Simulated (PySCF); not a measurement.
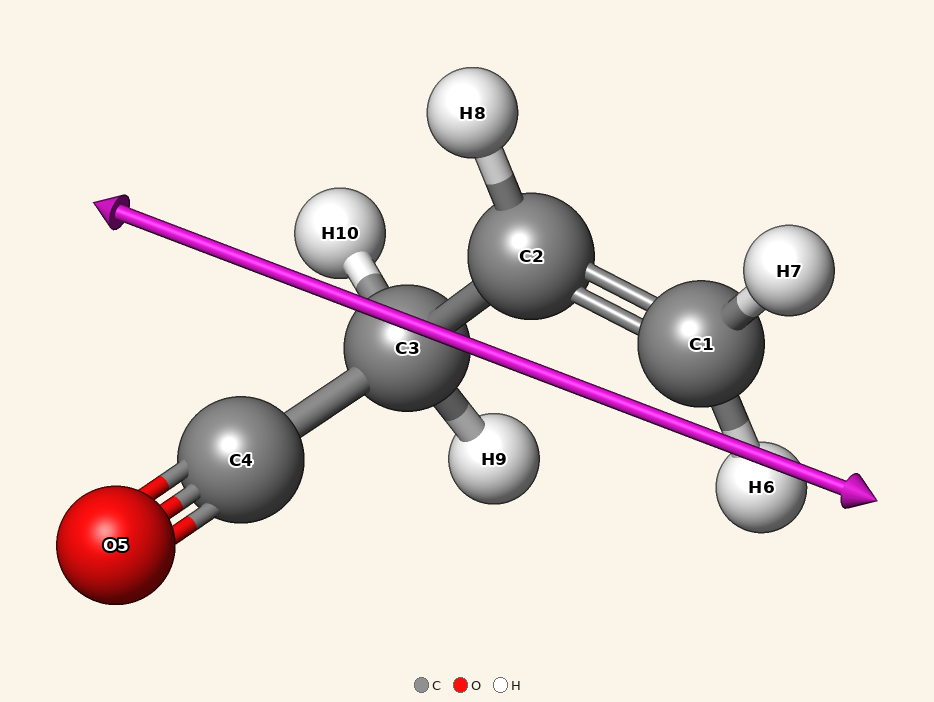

The double arrow shows the direction of the transition dipole to excited singlet state 7 (its length means nothing). Charge +1, singlet. Computed geometry: PBE0-D3(BJ)/def2-SVP optimisation. No frequency run is at hand to confirm it as a minimum. Method: TDDFT PBE0/def2-SVPD, vertical, gas phase, core orbitals frozen in the response (PySCF 2.14.0).

Question: How is the transition polarised?

Answer: Nearly parallel to the C1–C2 bond.

Question: Give its energy, strength and character.

Answer: 7.94 eV (156 nm), oscillator strength 0.31, mainly HOMO → LUMO+2 (weight 0.86); transition dipole 3.19 D.

The TDDFT PBE0/def2-SVPD run behind this (10 atoms in its input) needed 51 s of wall time on one thread (processor not recorded).
